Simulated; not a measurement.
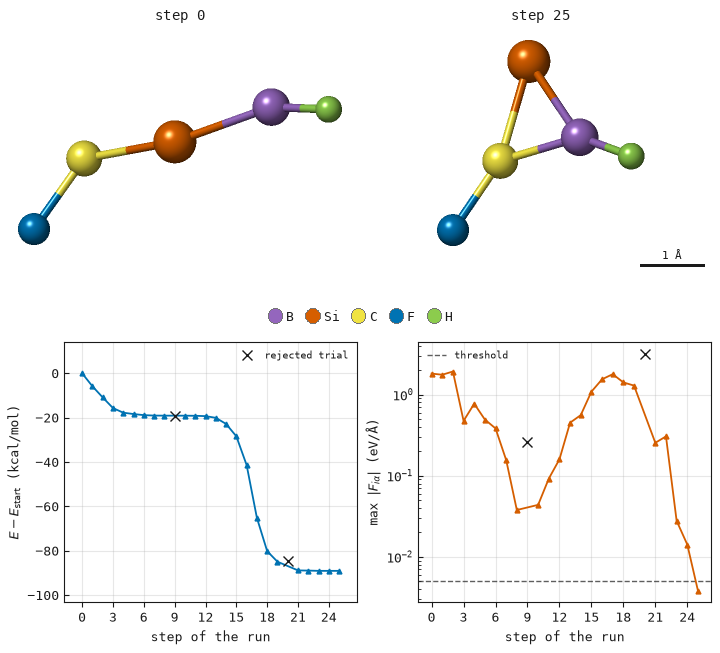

First and last geometry of a relaxation of CHBFSi (multiplicity 2), with the history of the run. Style: ball-and-stick. Shown at a tilt.

Computed with an electronic-structure code, UKS PBE0-D4/def2-TZVP. (force threshold 0.005 eV/Å; at most 200 steps)

> Did the run converge, and what did it change?

It converged. Over 23 accepted moves (25 points after the start) the energy falls by 89.0 kcal/mol. Largest force component: 1.8 eV/Å at the start, 0.0038 eV/Å at the end. The line search rejected the trial steps at points 9, 20 of the run, counted from 0. The Si atom moves most after the best rigid fit: 1.53 Å. Largest moves by element: Si 1.53 Å, H 1.19 Å, F 1.17 Å, C 1.15 Å, B 1.00 Å. Near-neighbour distances that change, for instance: B–C 3.554 → 1.499 Å, B–Si 1.814 → 1.968 Å, C–F 1.363 → 1.318 Å, B–H 1.156 → 1.183 Å. New bonds form: B–C (3.55 → 1.50 Å). Among the angles between lasting bonds that change: B–Si–C 169.4° → 47.3°, Si–C–F 122.9° → 155.6°, Si–B–H 158.4° → 154.0°. Cost: 86 s on 2 threads of Intel Xeon @ 2.60GHz (shared host).
